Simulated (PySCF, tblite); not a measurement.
# C₆H₁₃AsSi: geometry, infrared bands and NMR shifts

Wanted: the infrared bands and NMR shifts of C₆H₁₃AsSi (`C=CC[AsH][SiH2]C1CC1`), by calculation.

Computed with tblite 0.8.0 and PySCF 2.14.0, with density-fitted response routines of our own, on a single molecule in the gas phase. Atoms are numbered from 0 throughout.

### 1 Starting geometry

21 atoms, charge 0, multiplicity 1; geometry from: force field or distance geometry start.

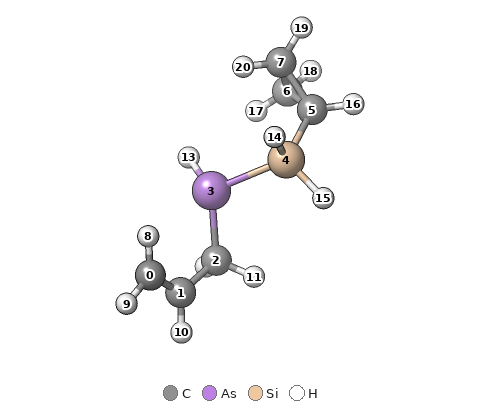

The starting geometry (carbon grey, arsenic purple, silicon light orange, hydrogen white), atoms numbered.

### 2 Optimising the geometry with GFN2-xTB

Job settings and geometry (Å):

```
{"job": {"kind": "relax", "xc": "GFN2-xTB", "basis": "xTB"}, "charge": 0, "multiplicity": 1}
C     -3.709700     0.535500    -0.700300
C     -3.480500    -0.603200    -0.079600
C     -2.094700    -1.133100     0.186200
As    -0.705600     0.049000    -0.513200
Si     0.741900     0.780800     1.149900
C      2.483100     0.210200     0.918000
C      2.908800    -0.644000    -0.228100
C      3.150100     0.841600    -0.305000
H     -2.924700     1.184000    -1.079700
H     -4.788300     0.796100    -0.810100
H     -4.315700    -1.222000     0.290800
H     -2.034800    -1.286700     1.295000
H     -2.087000    -2.134600    -0.315800
H      0.054200    -0.561100    -1.732900
H      0.762100     2.270600     1.033300
H      0.269100     0.483500     2.504200
H      3.095300     0.215800     1.862500
H      2.186200    -1.141500    -0.889700
H      3.863700    -1.230000    -0.122500
H      4.161900     1.250200    -0.140800
H      2.455600     1.355900    -1.013400
```

Started as:

```sh
> OMP_NUM_THREADS=1 python probes_run.py task.json out
```

This one command runs all jobs of the session in turn.

What it wrote:

```text
step      E/eV     max force
  0    -638.28255    2.094
  1    -638.55203    1.608
  2    -638.72245    1.064
  3    -638.84639    1.071
  4    -638.94124    0.875
  5    -639.01408    0.610
  6    -639.07763    0.654
  7    -639.11918    0.571
  8    -639.16402    0.471
  9    -639.20869    0.439
 10    -639.24776    0.416
 11    -639.27310    0.343
 12    -639.29425    0.420
 13    -639.31797    0.378
 14    -639.33850    0.418
 15    -639.35280    0.292
 16    -639.36302    0.226
 17    -639.37140    0.172
 18    -639.37759    0.172
 19    -639.38238    0.170
 20    -639.38677    0.167
 21    -639.39153    0.205
 22    -639.39619    0.170
 23    -639.39984    0.143
 24    -639.40235    0.099
 25    -639.40425    0.085
 26    -639.40599    0.087
 27    -639.40770    0.098
 28    -639.40946    0.130
 29    -639.41137    0.141
 30    -639.41360    0.122
 31    -639.41622    0.168
 32    -639.41901    0.163
 33    -639.42152    0.126
 34    -639.42360    0.135
 35    -639.42556    0.123
 36    -639.42781    0.154
 37    -639.43036    0.141
 38    -639.43249    0.104
 39    -639.43370    0.070
 40    -639.43435    0.064
 41    -639.43490    0.053
 42    -639.43552    0.058
 43    -639.43613    0.064
 44    -639.43669    0.080
 45    -639.43732    0.085
 46    -639.43809    0.066
 47    -639.43888    0.069
 48    -639.43956    0.051
 49    -639.44013    0.071
 50    -639.44080    0.082
 51    -639.44175    0.088
 52    -639.44299    0.094
 53    -639.44438    0.091
 54    -639.44576    0.081
 55    -639.44711    0.082
 56    -639.44853    0.077
 57    -639.45010    0.097
 58    -639.45177    0.095
 59    -639.45381    0.126
 60    -639.45633    0.153
 61    -639.45978    0.160
 62    -639.46294    0.118
 63    -639.46613    0.147
 64    -639.46897    0.138
 65    -639.47306    0.150
 66    -639.47804    0.191
 67    -639.48275    0.161
 68    -639.48474    0.204
 69    -639.49041    0.160
 70    -639.49517    0.134
 71    -639.50333    0.174
 72    -639.50662    0.133
 73    -639.51132    0.189
 74    -639.51593    0.164
 75    -639.51971    0.142
 76    -639.52274    0.184
 77    -639.52594    0.136
 78    -639.52945    0.110
 79    -639.53349    0.123
 80    -639.53588    0.130
 81    -639.53794    0.140
 82    -639.53984    0.117
 83    -639.54184    0.107
 84    -639.54400    0.121
 85    -639.54599    0.130
 86    -639.54822    0.104
 87    -639.55126    0.152
 88    -639.55406    0.162
 89    -639.55718    0.104
 90    -639.55919    0.099
 91    -639.56008    0.074
 92    -639.56139    0.104
 93    -639.56236    0.060
 94    -639.56318    0.058
 95    -639.56381    0.059
 96    -639.56464    0.057
 97    -639.56540    0.044
 98    -639.56585    0.042
 99    -639.56617    0.043
100    -639.56654    0.054
101    -639.56700    0.055
102    -639.56753    0.053
103    -639.56811    0.048
104    -639.56871    0.048
105    -639.56929    0.056
106    -639.56992    0.067
107    -639.57073    0.080
108    -639.57182    0.094
109    -639.57323    0.093
110    -639.57492    0.100
111    -639.57706    0.116
112    -639.57975    0.123
113    -639.58362    0.137
114    -639.58797    0.172
115    -639.59158    0.178
116    -639.59490    0.151
117    -639.59683    0.082
118    -639.59858    0.062
119    -639.59957    0.085
120    -639.60079    0.082
121    -639.60201    0.063
122    -639.60322    0.069
123    -639.60403    0.047
124    -639.60454    0.038
125    -639.60484    0.029
126    -639.60506    0.028
127    -639.60533    0.036
128    -639.60560    0.031
129    -639.60585    0.031
130    -639.60606    0.026
131    -639.60623    0.026
132    -639.60637    0.024
133    -639.60647    0.025
134    -639.60657    0.020
135    -639.60667    0.021
136    -639.60680    0.024
137    -639.60696    0.026
138    -639.60714    0.028
139    -639.60731    0.031
140    -639.60747    0.026
141    -639.60760    0.023
142    -639.60771    0.021
143    -639.60782    0.024
144    -639.60792    0.025
145    -639.60803    0.024
146    -639.60812    0.019
147    -639.60821    0.017
148    -639.60828    0.014
149    -639.60833    0.016
150    -639.60838    0.019
151    -639.60845    0.018
152    -639.60853    0.020
153    -639.60861    0.018
154    -639.60867    0.019
155    -639.60874    0.022
156    -639.60882    0.018
157    -639.60893    0.025
158    -639.60905    0.027
159    -639.60918    0.036
160    -639.60932    0.037
161    -639.60947    0.028
162    -639.60961    0.031
163    -639.60974    0.023
164    -639.60986    0.028
165    -639.60999    0.025
166    -639.61014    0.025
167    -639.61031    0.032
168    -639.61049    0.036
169    -639.61071    0.037
170    -639.61098    0.033
171    -639.61122    0.035
172    -639.61142    0.030
173    -639.61160    0.030
174    -639.61178    0.028
175    -639.61192    0.029
176    -639.61206    0.030
177    -639.61219    0.029
178    -639.61233    0.025
179    -639.61246    0.032
180    -639.61259    0.025
181    -639.61269    0.022
182    -639.61281    0.020
183    -639.61293    0.028
184    -639.61310    0.030
185    -639.61330    0.030
186    -639.61355    0.039
187    -639.61383    0.043
188    -639.61410    0.040
189    -639.61436    0.038
190    -639.61465    0.037
191    -639.61498    0.036
192    -639.61529    0.033
193    -639.61547    0.046
194    -639.61562    0.027
195    -639.61570    0.020
196    -639.61584    0.021
197    -639.61594    0.026
198    -639.61607    0.025
199    -639.61618    0.026
200    -639.61635    0.026
201    -639.61656    0.031
202    -639.61678    0.037
203    -639.61698    0.046
204    -639.61715    0.038
205    -639.61738    0.032
206    -639.61771    0.042
207    -639.61800    0.046
208    -639.61856    0.070
209    -639.61920    0.077
210    -639.62004    0.090
211    -639.62031    0.165
212    -639.62222    0.128
213    -639.62347    0.097
214    -639.62515    0.096
215    -639.62709    0.122
216    -639.62989    0.083
217    -639.62782    0.230
218    -639.63104    0.122
219    -639.63147    0.101
220    -639.63271    0.049
221    -639.63340    0.072
222    -639.63410    0.057
223    -639.63494    0.048
224    -639.63532    0.062
225    -639.63585    0.056
226    -639.63642    0.055
227    -639.63689    0.039
228    -639.63714    0.037
229    -639.63740    0.032
230    -639.63757    0.028
231    -639.63765    0.023
232    -639.63774    0.021
233    -639.63784    0.023
234    -639.63792    0.022
235    -639.63800    0.021
236    -639.63808    0.025
237    -639.63815    0.029
238    -639.63822    0.027
239    -639.63828    0.020
240    -639.63834    0.012
241    -639.63839    0.013
242    -639.63843    0.012
243    -639.63845    0.015
244    -639.63848    0.012
245    -639.63850    0.009
```

Step by step: (not every step is listed)

```tsv
step	energy from step 0 (eV)	largest force (eV/Å)
0	0.0000	2.0937
1	-0.2695	1.6075
2	-0.4399	1.0635
3	-0.5638	1.0709
4	-0.6587	0.8755
5	-0.7315	0.6103
6	-0.7951	0.6537
7	-0.8366	0.5712
8	-0.8815	0.4708
31	-1.1337	0.1683
54	-1.1632	0.0808
77	-1.2434	0.1359
100	-1.2840	0.0539
123	-1.3215	0.0466
146	-1.3256	0.0191
169	-1.3282	0.0371
192	-1.3327	0.0326
215	-1.3445	0.1218
238	-1.3557	0.0267
240	-1.3558	0.0117
241	-1.3558	0.0130
242	-1.3559	0.0122
243	-1.3559	0.0145
244	-1.3559	0.0124
245	-1.3560	0.0093
```

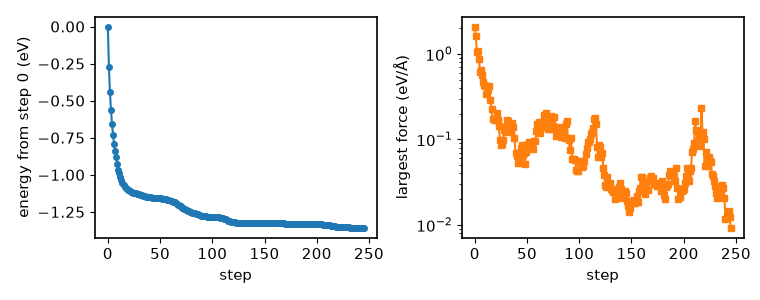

Energy and force, step by step.

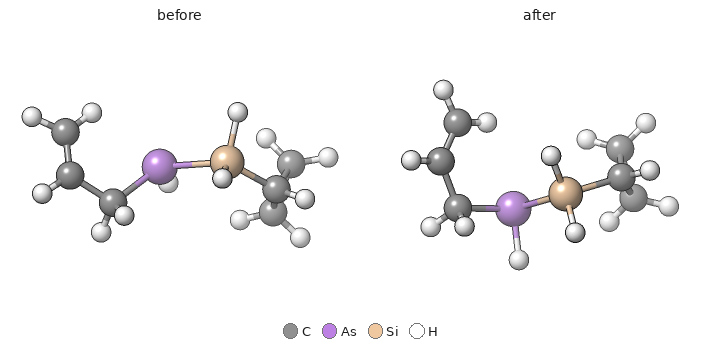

The geometry before (left) and after (right).

Distances of close pairs at the start and the end, largest changes first:

```tsv
bond	before (Å)	after (Å)	change (Å)
As3–H13	1.561	1.508	-0.053
C6–H18	1.125	1.080	-0.045
C5–H16	1.126	1.083	-0.043
Si4–C5	1.847	1.887	+0.040
C0–H9	1.115	1.077	-0.038
C7–H20	1.117	1.086	-0.032
C2–As3	1.953	1.983	+0.029
C5–C7	1.529	1.501	-0.029
```

The next job starts from the end point, and lists it.

### 3 Harmonic vibrations with GFN2-xTB

Job settings and geometry (Å):

```
{"job": {"kind": "ir", "xc": "GFN2-xTB", "basis": "xTB"}, "charge": 0, "multiplicity": 1}
C     -2.620422     1.089554    -0.698287
C     -3.045175    -0.043625    -0.172596
C     -2.244333    -1.296702    -0.060204
As    -0.371359    -1.132097    -0.688965
Si     0.472566    -0.135005     1.239319
C      2.167657     0.580198     0.821214
C      3.006933    -0.116090    -0.209822
C      2.374421     1.195123    -0.531972
H     -1.616155     1.190368    -1.091997
H     -3.250102     1.960878    -0.764353
H     -4.059104    -0.110084     0.210329
H     -2.261780    -1.644893     0.979275
H     -2.739809    -2.077492    -0.651703
H     -0.008833    -2.518356    -0.218297
H     -0.382909     0.967831     1.717165
H      0.642698    -1.041191     2.393100
H      2.710489     1.044265     1.634818
H      2.595145    -1.002961    -0.684046
H      4.077487    -0.155633    -0.072415
H      3.004462     2.068189    -0.616311
H      1.539201     1.194663    -1.225318
```

What it wrote:

```text
mode    cm-1     km/mol
  1      19.5      0.23
  2      61.2      0.15
  3      78.7      0.10
  4      88.3      0.13
  5     103.9      0.06
  6     159.4      0.89
  7     192.6      3.10
  8     237.8      0.07
  9     301.6      2.15
 10     378.2      2.01
 11     411.1     41.08
 12     438.9      9.79
 13     529.4      9.46
 14     571.8     14.63
 15     604.7      4.13
 16     620.5    112.75
 17     660.5     28.36
 18     709.0    322.51
 19     747.6     75.34
 20     792.9      1.36
 21     804.5    214.67
 22     808.4     71.69
 23     847.9      9.38
 24     884.0     14.35
 25     961.2      6.24
 26     961.3      1.35
 27     997.1      6.30
 28    1001.5     23.20
 29    1013.3     34.04
 30    1049.1      4.86
 31    1064.2      1.06
 32    1067.2      0.10
 33    1105.8      0.03
 34    1117.5      4.64
 35    1153.2      0.34
 36    1232.6      9.93
 37    1234.7      2.07
 38    1287.8      2.05
 39    1341.6     11.36
 40    1400.9      0.40
 41    1437.6      1.03
 42    1441.0      5.64
 43    1481.6      0.31
 44    1714.4     20.34
 45    1872.0    622.28
 46    2134.3    434.75
 47    2152.8    268.68
 48    2875.3     51.51
 49    2906.5     43.20
 50    2993.3     30.61
 51    3008.9     60.96
 52    3009.8     18.44
 53    3025.2    106.06
 54    3040.4     41.95
 55    3079.3     20.11
 56    3090.0     70.84
 57    3114.3     49.17
```

Which atoms move in the most intense modes:

```tsv
cm⁻¹	km/mol	atoms
620	112.8	H15 29 %, H14 26 %, C5 18 %
709	322.5	Si4 30 %, H14 19 %, H15 17 %, C5 14 %
748	75.3	H13 75 %
804	214.7	H14 36 %, H15 35 %
1872	622.3	H13 98 %
2134	434.8	H15 89 %
2153	268.7	H14 90 %
3025	106.1	H8 83 %
```

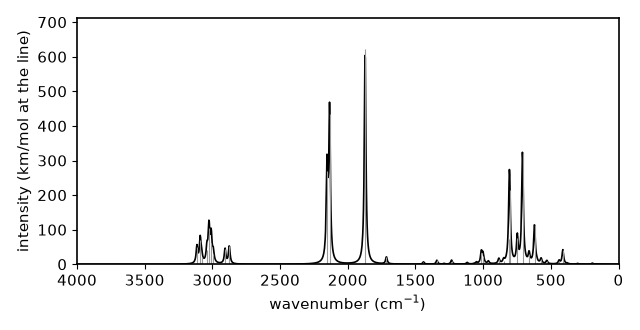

The infrared spectrum from these modes, unscaled. Lines are broadened to a width of 14 cm⁻¹ (Lorentzian).

### 4 Shielding tensors: PBE0/pcSseg-1

The job, as its differences from that of step 3:

```diff
@@ -1,2 +1,2 @@
-{"job": {"kind": "ir", "xc": "GFN2-xTB", "basis": "xTB"}, "charge": 0, "multiplicity": 1}
+{"job": {"kind": "nmr", "xc": "PBE0", "basis": "pcSseg-1"}, "charge": 0, "multiplicity": 1}
 C     -2.620422     1.089554    -0.698287
```

Method: GIAO PBE0/pcSseg-1 NMR shielding, non-relativistic, gas phase.

What it wrote:

```text
coarse grid: 76960 points
cycle   1  E = -2760.7538754926  dE =  1.703e-02  |g| = 7.843e-01  |ddm| = 4.177e+00
cycle   2  E = -2760.7430859916  dE =  1.079e-02  |g| = 6.693e-01  |ddm| = 8.525e-01
cycle   3  E = -2760.8126533827  dE = -6.957e-02  |g| = 1.202e-01  |ddm| = 6.023e-01
cycle   4  E = -2760.8160364211  dE = -3.383e-03  |g| = 2.819e-02  |ddm| = 1.403e-01
cycle   5  E = -2760.8162049739  dE = -1.686e-04  |g| = 6.549e-03  |ddm| = 2.861e-02
cycle   6  E = -2760.8162144905  dE = -9.517e-06  |g| = 2.155e-03  |ddm| = 8.075e-03
final grid: 162088 points
cycle   7  E = -2760.8162887390  dE =  1.848e-06  |g| = 3.461e-03  |ddm| = 5.919e-03
cycle   8  E = -2760.8162824126  dE =  6.326e-06  |g| = 5.980e-03  |ddm| = 8.181e-03
cycle   9  E = -2760.8162919272  dE = -9.515e-06  |g| = 3.928e-04  |ddm| = 5.143e-03
cycle  10  E = -2760.8162919658  dE = -3.864e-08  |g| = 5.064e-05  |ddm| = 3.656e-04
cycle  11  E = -2760.8162919663  dE = -5.211e-10  |g| = 5.524e-06  |ddm| = 5.548e-05
converged SCF energy = -2760.8162919663

GIAO shielding tensors (ppm)
atom      isotropic    diamagn.    paramagn.     s11        s22        s33       span
  0 C       62.569     257.611    -195.042    -49.056     72.718    164.047    213.103
  1 C       43.487     255.166    -211.680    -74.867     46.057    159.269    234.136
  2 C      165.549     249.376     -83.827    147.501    161.597    187.548     40.047
  3 As    1848.267    2879.876   -1031.609   1690.915   1760.132   2093.753    402.839
  4 Si     386.233     881.479    -495.246    321.825    389.596    447.279    125.454
  5 C      193.485     255.305     -61.819    161.974    185.109    233.373     71.399
  6 C      183.407     255.956     -72.549    154.981    176.603    218.636     63.655
  7 C      183.844     251.319     -67.475    156.129    176.888    218.516     62.387
  8 H       26.285      33.738      -7.454     22.106     24.787     31.961      9.855
  9 H       26.219      28.320      -2.101     24.019     25.410     29.228      5.209
 10 H       25.276      27.703      -2.427     22.598     25.801     27.429      4.831
 11 H       28.828      31.104      -2.276     21.996     27.983     36.504     14.507
 12 H       29.269      29.323      -0.055     22.708     27.340     37.759     15.051
 13 H       29.300      31.668      -2.368     21.259     25.407     41.234     19.975
 14 H       27.106      30.998      -3.892     22.592     26.708     32.019      9.427
 15 H       26.886      30.312      -3.426     22.370     25.210     33.077     10.707
 16 H       31.851      30.928       0.923     24.020     27.449     44.084     20.064
 17 H       31.710      32.794      -1.084     23.390     32.052     39.687     16.297
 18 H       31.048      30.058       0.990     24.581     26.119     42.444     17.863
 19 H       31.017      29.776       1.241     24.588     26.207     42.257     17.669
 20 H       31.093      31.913      -0.820     23.083     30.778     39.420     16.337
```

It took 1.9 min on 1 thread of Intel Xeon at 2.50GHz, shared host; peak memory 0.98 GiB.

Shifts follow as δ = σ(reference) − σ, with reference shieldings (ppm) from runs at the same level and on the same kind of geometry: ¹H TMS 31.72, ¹³C TMS 186.9, ²⁹Si TMS 349.2, ⁷⁵As AsH3 1989. The references are single molecules in the gas phase. Shifts against hydride references such as AlH4− lie on their own scale. Atoms listed in one row are averaged.

```tsv
atoms	environment	σ (ppm)	δ (ppm)
C1	alkene CH	43.5	143.4
C0	terminal =CH2 carbon	62.6	124.4
C2	allylic sp3 CH2 bonded to As	165.5	21.4
C6, C7	three-membered-ring carbon	183.6	3.3
C5	three-membered-ring carbon	193.5	-6.6
H10	hydrogen on an alkene CH	25.28	6.44
H9	hydrogen on a terminal =CH2 carbon	26.22	5.50
H8	hydrogen on a terminal =CH2 carbon	26.28	5.43
H14, H15	hydrogen on a silicon bonded to C, As	27.00	4.72
H11, H12	hydrogen on an allylic sp3 CH2 bonded to As	29.05	2.67
H13	hydrogen on an arsenic bonded to C, Si	29.30	2.42
H18, H19	hydrogen on a three-membered-ring carbon	31.03	0.68
H17, H20	hydrogen on a three-membered-ring carbon	31.40	0.32
H16	hydrogen on a three-membered-ring carbon	31.85	-0.13
As3	arsenic bonded to C, Si, H	1848	140
Si4	silicon bonded to C, As, 2 H	386.2	-37.1
```

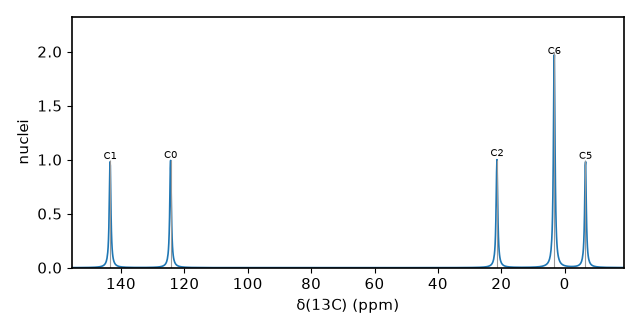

¹³C lines at the computed shifts, without couplings. Lines are broadened to a width of 0.60 ppm (Lorentzian).

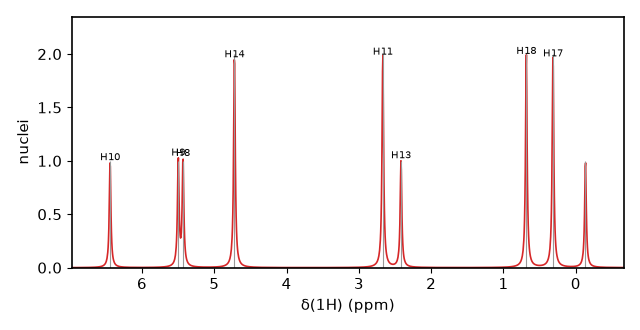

¹H lines at the computed shifts, without couplings. Lines are broadened to a width of 0.03 ppm (Lorentzian).

Charges from the same density, by scheme (e):

```tsv
atoms	Mulliken	IAO	Hirshfeld	ESP fit
C0	-0.17	-0.32	-0.11	-0.55
C1	-0.22	-0.13	-0.04	0.03
C2	-0.32	-0.43	-0.11	-0.05
As3	-0.30	0.08	0.10	-0.23
Si4	0.62	0.54	0.26	0.33
C5	-0.53	-0.41	-0.14	-0.24
C6, C7	-0.22	-0.28	-0.09	-0.30
```

Hirshfeld charges:

C0 -0.11; C1 -0.04; C2 -0.11; As3 0.10; Si4 0.26; C5 -0.14; C6 -0.09; C7 -0.09; H8 0.03; H9 0.05; H10 0.05; H11 0.04; H12 0.04; H13 -0.03; H14 -0.08; H15 -0.09; H16 0.05; H17 0.03; H18 0.05; H19 0.05; H20 0.03

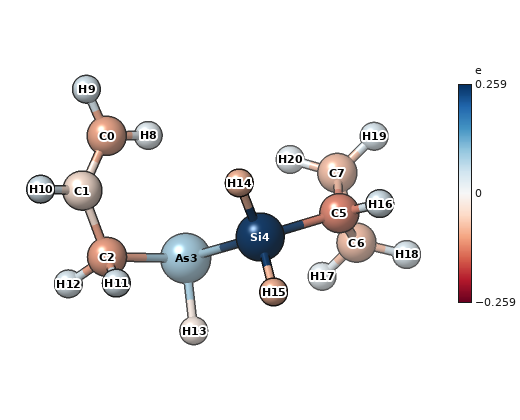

Hirshfeld charges, as colours on the atoms.

Mayer bond orders: C0–C1 1.99, C1–C2 1.02, C2–As3 1.01, As3–Si4 0.90, Si4–C5 0.88, C5–C6 0.95, C6–C7 0.97, C7–C5 0.95.

Ring of atoms C5, C6, C7: NICS(0) -45.9, NICS(1) -9.1, NICS(1)zz -27.9 ppm (means of both faces).

The two faces differ (NICS(1)zz -25.4 and -30.5 ppm).

In rings of three or four atoms NICS is ruled by the nearby σ bonds, so it says little on aromaticity.

### 5 Results

| quantity | value |
| --- | --- |
| strongest single infrared mode (GFN2-xTB) | 1872 cm⁻¹, 622 km/mol |
| zero-point energy (GFN2-xTB) | 102.1 kcal/mol |
| ¹³C shifts against TMS (PBE0/pcSseg-1, means over atoms taken as alike) | 143.4, 124.4, 21.4, 3.3, -6.6 ppm |
| ¹H shifts against TMS (PBE0/pcSseg-1, means over atoms taken as alike) | 6.44, 5.50, 5.43, 4.72, 2.67, 2.42, 0.68, 0.32, -0.13 ppm |
| ⁷⁵As shifts against AsH3 (PBE0/pcSseg-1) | 140 ppm |
| ²⁹Si shifts against TMS (PBE0/pcSseg-1) | -37.1 ppm |

**Reading.** The optimisation took 245 steps and gained 1.356 eV; among the close pairs (by a distance rule), As3–H13 changed most, from 1.561 to 1.508 Å. All 57 modes are real, so the xTB geometry is a minimum. The strongest single mode, at 1872 cm⁻¹, moves mainly H13. Unscaled tight-binding wavenumbers are off by several per cent, some by more. Its intensities can rank the bands wrongly. C1 (alkene CH) lies farthest downfield among carbon, at 143.4 ppm; an sp2 carbon of a C=C bond. The most deshielded hydrogen is H10 (hydrogen on an alkene CH), at 6.44 ppm: olefinic region. At PBE0/pcSseg-1: The largest span, 403 ppm, is at As3, where the paramagnetic term is -1032 ppm. Spin-orbit coupling is left out, which matters for shieldings and couplings at and beside the heavy atoms.
